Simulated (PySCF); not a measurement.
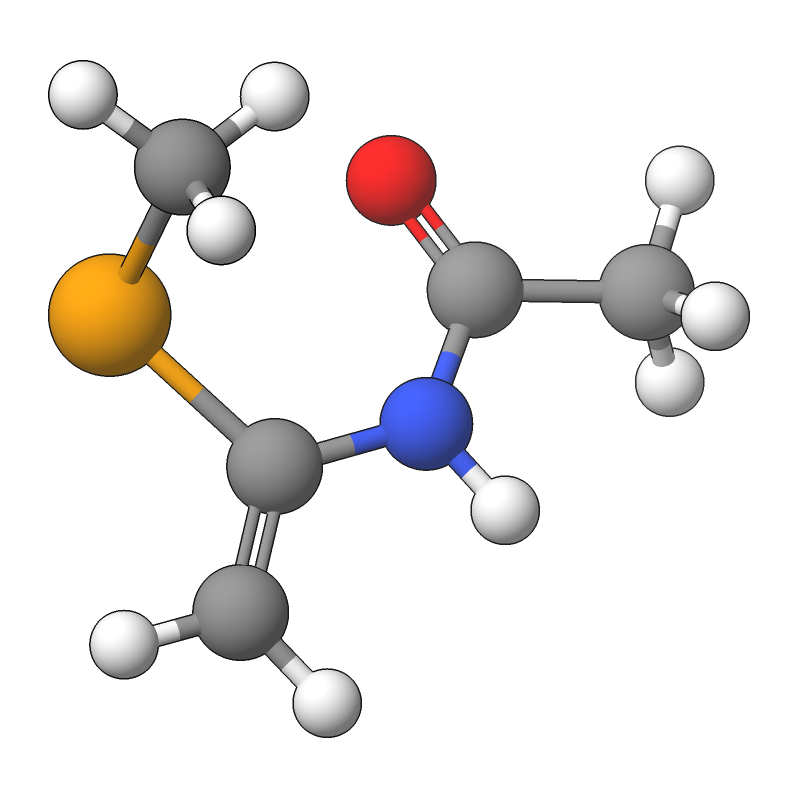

The picture shows a molecular structure as a ball-and-stick model. Colours: carbon grey, nitrogen blue, oxygen red, selenium orange, hydrogen white.

The geometry was computed by an optimisation with GFN2-xTB. No frequency run is at hand to confirm it as a minimum.

Which formula does it have?

Answer. C₅H₉NOSe, 17 atoms: 5 carbon, 9 hydrogen, 1 nitrogen, 1 oxygen and 1 selenium.

How many bonds of each kind are drawn?

Answer. 8 C–H, 2 C–C, 2 C–N, 2 C–Se, 1 C–O, 1 N–H.

What is its SMILES?

Answer. C=C(NC(C)=O)[Se]C

The parts below concern this one geometry. Atoms keep their numbers from picture to picture.

**Shape**

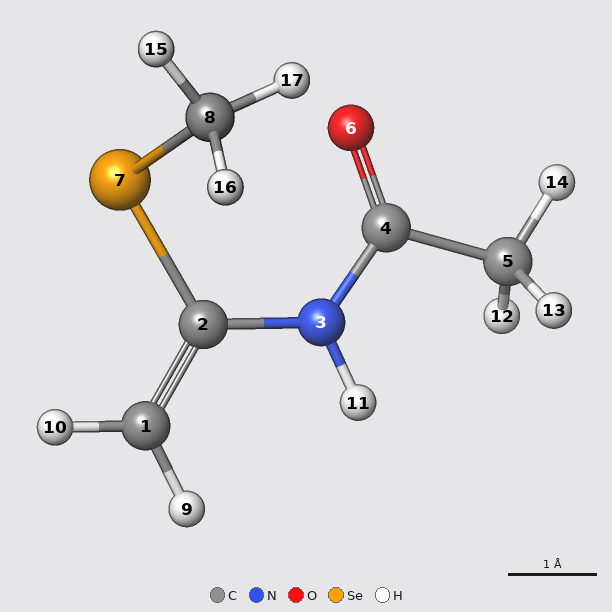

Atoms carry their numbers in the input. No frequency run is at hand to confirm it as a minimum.

Give the bond lengths.

```tsv
bond	length (Å)	order
C1–C2	1.332	double
C1–H9	1.079	single
C1–H10	1.074	single
C2–N3	1.394	single
C2–Se7	1.928	single
N3–C4	1.366	single
N3–H11	1.012	single
C4–C5	1.513	single
C4–O6	1.208	double
C5–H12	1.088	single
C5–H13	1.088	single
C5–H14	1.086	single
Se7–C8	1.954	single
C8–H15	1.087	single
C8–H16	1.088	single
C8–H17	1.086	single
```

**Dipole moment**

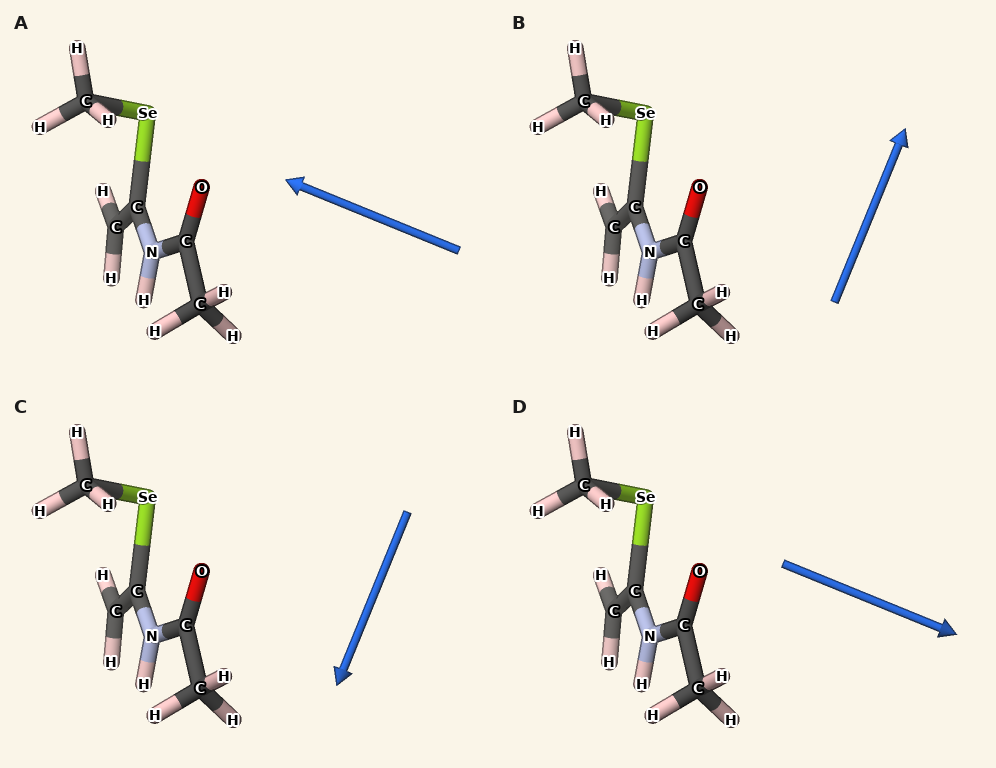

The same molecule four times, each with an arrow. No frequency run is at hand to confirm it as a minimum. Level of theory: PBE0/pcSseg-1, gas phase (PySCF 2.14.0).

Which arrow points along the dipole moment, from the negative to the positive end?

Answer. C. The dipole moment is 3.84 D.

**Charges**

The questions are on ESP-fitted charges. No frequency run is at hand to confirm it as a minimum. Method: PBE0/pcSseg-1, gas phase (PySCF 2.14.0).

List the ESP-fitted charges.

```
atom  value (e)
  C1      −0.43
  C2       0.08
  N3      −0.32
  C4       0.66
  C5      −0.58
  O6      −0.52
 Se7      −0.03
  C8      −0.56
  H9       0.18
 H10       0.15
 H11       0.28
 H12       0.16
 H13       0.15
 H14       0.18
 H15       0.23
 H16       0.16
 H17       0.22
```

**Quadrupole coupling**

No frequency run is at hand to confirm it as a minimum. Electric field gradients from the ground-state density, PBE0/pcSseg-1 (PySCF 2.14.0), non-relativistic apart from any core potentials.

Give the largest field-gradient component, the quadrupole coupling constant and the asymmetry for 14N at N3 (Q = 20.44 mb), 17O at O6 (Q = −25.6 mb), 2H at H9 (Q = 2.86 mb), 2H at H10 (Q = 2.86 mb), 2H at H11 (Q = 2.86 mb), 2H at H12 (Q = 2.86 mb).

| atom | V_zz (a.u.) | e²qQ/h (MHz) | η |
| --- | --- | --- | --- |
| N3 | −0.899 | −4.32 | 0.13 |
| O6 | −1.725 | 10.38 | 0.09 |
| H9 | 0.337 | 0.226 | 0.09 |
| H10 | 0.342 | 0.230 | 0.08 |
| H11 | 0.391 | 0.262 | 0.20 |
| H12 | 0.312 | 0.210 | 0.03 |

The geometry is semi-empirical. Around Se such bond lengths and angles can be off by a tenth of an ångström or more and by several degrees, and values that hang on the shape move with them.

The PBE0/pcSseg-1 NMR shielding run behind this (17 atoms in its input) needed 37 s on one thread (processor not recorded).
